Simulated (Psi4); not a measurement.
## Frequency calculation, with input and output: CoF2

CoF2, multiplicity 4, SMILES [F][Co][F], computed with SVWN-RPA/6-31G**, UKS (Psi4 1.11).

The run did not end well. The geometry was optimised with SVWN-RPA/6-31G**, straightened.

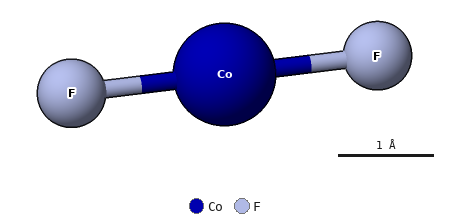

Figure 1. The input geometry (ball-and-stick view, seen at a tilt). Sticks mark near contacts.

## Input file (job.in)
```
memory 1600 MB

molecule {
  0 4
  Co     0.000000     0.000000     0.000007
  F      0.000000     0.000000     1.659334
  F      0.000000     0.000000    -1.659341
  symmetry c1
}

set reference uks
set t 298.15
set rotational_symmetry_number 2
set mom_start 5
set maxiter 100

e, wfn = frequency('svwn/6-31G**', return_wfn=True)
```

Launch command:
```bash
psi4 job.in job.out -n 1
```

## What the program printed
```
Psi4 1.11 release

gradient() will perform analytic gradient computation.

   => Loading Basis Set <=

    Name: 6-31G**
    Role: ORBITAL
    Keyword: BASIS

         ---------------------------------------------------------
                                   SCF
                              UKS Reference
                        1 Threads,   1525 MiB Core
         ---------------------------------------------------------

  ==> Geometry <==

    Molecular point group: c1
    Full point group: C_inf_v

    Geometry (in Angstrom), charge = 0, multiplicity = 4:

       Center              X                  Y                   Z               Mass
    ------------   -----------------  -----------------  -----------------  -----------------
         CO           0.000000000000     0.000000000000     0.000004116027    58.933194290000
         F            0.000000000000     0.000000000000     1.659331116027    18.998403162730
         F            0.000000000000     0.000000000000    -1.659343883973    18.998403162730

  Running in c1 symmetry.

  Rotational constants: A = ************  B =      0.16113  C =      0.16113 [cm^-1]
  Rotational constants: A = ************  B =   4830.59523  C =   4830.59523 [MHz]
  Nuclear repulsion =  167.905445051445440

  Charge       = 0
  Multiplicity = 4
  Electrons    = 45
  Nalpha       = 24
  Nbeta        = 21

  ==> Algorithm <==

  SCF Algorithm Type is DF.
  DIIS enabled.
  MOM enabled.
  Fractional occupation disabled.
  Guess Type is SAD.
  Energy threshold   = 1.00e-08
  Density threshold  = 1.00e-08
  Integral threshold = 1.00e-12

  ==> Primary Basis <==

  Basis Set: 6-31G**
    Blend: 6-31G**
    Number of shells: 24
    Number of basis functions: 69
    Number of Cartesian functions: 69
    Spherical Harmonics?: false
    Max angular momentum: 3

  ==> DFT Potential <==

   => LibXC <=

    Version 7.1.2

   => Composite Functional: SVWN <=

    Slater exchange
    Vosko, Wilk & Nusair (VWN5_RPA)

    Deriv               =              1
    GGA                 =          FALSE
    Meta                =          FALSE

    Exchange Hybrid     =          FALSE
    MP2 Hybrid          =          FALSE

   => Exchange Functionals <=

    1.0000         XC_LDA_X

   => Correlation Functionals <=

    1.0000   XC_LDA_C_VWN_RPA

   => LibXC Density Thresholds  <==

    XC_LDA_C_VWN_RPA:  1.00E-15
    XC_LDA_X:  1.00E-15

   => Molecular Quadrature <=

    Radial Scheme          =       TREUTLER
    Pruning Scheme         =           NONE
    Nuclear Scheme         =       TREUTLER

    Blocking Scheme        =         OCTREE
    BS radius alpha        =              1
    Pruning alpha          =              1
    Radial Points          =             75
    Spherical Points       =            302
    Total Points           =          65793
    Total Blocks           =            564
    Max Points             =            256
    Max Functions          =             68
    Weights Tolerance      =       1.00E-15

   => Loading Basis Set <=

    Name: (6-31G** AUX)
    Role: JKFIT
    Keyword: DF_BASIS_SCF

  ==> Integral Setup <==

  DFHelper Memory: AOs need 0.024 GiB; user supplied 1.091 GiB.
  SCF_SUBTYPE=INCORE selected. In-core MEM_DF algorithm will be used.
  Using in-core AOs.

  ==> MemDFJK: Density-Fitted J/K Matrices <==

    J tasked:                   Yes
    K tasked:                    No
    wK tasked:                   No
    Memory [MiB]:              1117
    Algorithm:                 Core
    Schwarz Cutoff:           1E-12
    Mask sparsity (%):       1.2182
    Fitting Condition:        1E-10

   => Auxiliary Basis Set <=

  Basis Set: (6-31G** AUX)
    Blend: CC-PVDZ-JKFIT + DEF2-UNIVERSAL-JKFIT
    Number of shells: 106
    Number of basis functions: 539
    Number of Cartesian functions: 539
    Spherical Harmonics?: false
    Max angular momentum: 6

  Cached 100.0% of DFT collocation blocks in 0.026 [GiB].

  Minimum eigenvalue in the overlap matrix is 1.5060509216E-03.
  Reciprocal condition number of the overlap matrix is 3.1780467489E-04.
    Using symmetric orthogonalization.

  ==> Pre-Iterations <==

  SCF Guess: Superposition of Atomic Densities via on-the-fly atomic UHF (no occupation information).

   -------------------------
    Irrep   Nso     Nmo
   -------------------------
     A         69      69
   -------------------------
    Total      69      69
   -------------------------

  ==> Iterations <==

                           Total Energy        Delta E     RMS |[F,P]|

   @DF-UKS iter SAD: -1578.08119068498581   -1.57808e+03   0.00000e+00
   @DF-UKS iter   1: -1572.82325375710161    5.25794e+00   6.79555e-02 ADIIS/DIIS
   @DF-UKS iter   2: -1526.12524552335481    4.66980e+01   1.64041e-01 ADIIS
   @DF-UKS iter   3: -1562.88352073153555   -3.67583e+01   7.44351e-02 ADIIS/DIIS
   @DF-UKS iter   4: -1579.29645340073762   -1.64129e+01   6.82954e-03 ADIIS/DIIS
   @DF-UKS iter   5: -1578.97922685126514    3.17227e-01   1.71239e-02 ADIIS/DIIS/MOM
   @DF-UKS iter   6: -1579.32364080992170   -3.44414e-01   8.42015e-03 ADIIS/DIIS/MOM
   @DF-UKS iter   7: -1579.36006748660702   -3.64267e-02   6.64825e-03 ADIIS/DIIS/MOM
   @DF-UKS iter   8: -1579.40703863711587   -4.69712e-02   2.55517e-03 ADIIS/DIIS/MOM
   @DF-UKS iter   9: -1579.39481785612929    1.22208e-02   3.19798e-03 ADIIS/DIIS/MOM
[... 81 lines of further cycles ...]
   @DF-UKS iter  91: -1508.22259966865431   -1.21270e+00   8.72018e-03 ADIIS/DIIS/MOM
   @DF-UKS iter  92: -1470.73720758082800    3.74854e+01   2.32832e-02 ADIIS/DIIS/MOM
   @DF-UKS iter  93: -1469.67184172282373    1.06537e+00   2.82625e-02 ADIIS/DIIS/MOM
   @DF-UKS iter  94: -1469.67926645318812   -7.42473e-03   2.81922e-02 ADIIS/DIIS/MOM
   @DF-UKS iter  95: -1526.02544168179065   -5.63462e+01   2.44849e-02 ADIIS/DIIS/MOM
   @DF-UKS iter  96: -1500.50608226970235    2.55194e+01   1.92162e-02 ADIIS/DIIS/MOM
   @DF-UKS iter  97: -1502.29028807874010   -1.78421e+00   6.01721e-03 ADIIS/DIIS/MOM
   @DF-UKS iter  98: -1501.76991791670662    5.20370e-01   1.66203e-02 ADIIS/DIIS/MOM
   @DF-UKS iter  99: -1495.71652732932262    6.05339e+00   3.81464e-02 ADIIS/DIIS/MOM
   @DF-UKS iter 100: -1501.56372477465698   -5.84720e+00   1.30874e-02 ADIIS/DIIS/MOM

PsiException: Could not converge SCF iterations in 100 iterations.

  Failed to converge.

psi4.driver.p4util.exceptions.SCFConvergenceError: Could not converge SCF iterations in 100 iterations.

Printing out the relevant lines from the Psithon --> Python processed input file:
    core.set_global_option("REFERENCE", "uks")
    core.set_global_option("T", 298.15)
    core.set_global_option("ROTATIONAL_SYMMETRY_NUMBER", 2)
    core.set_global_option("MOM_START", 5)
    core.set_global_option("MAXITER", 100)
--> e, wfn = frequency('svwn/6-31G**', return_wfn=True)

!-------------------------------------------------------!
!                                                       !
!  Could not converge SCF iterations in 100 iterations. !
!                                                       !
!-------------------------------------------------------!

    Psi4 run time: 0:00:12.02
```

## Outcome

- outcome: not converged
- hardware: 1 thread of Intel Xeon (Granite Rapids), 128 GiB of memory available, shared host
- wall time: 14 s
- peak memory: 0.26 GiB

## What went wrong

The run did not converge: “Could not converge SCF iterations in 100 iterations.” Its last values aren't those of a finished run. Also noted for this run: occupations held by overlap or a lasting level shift; may not be the lowest state.
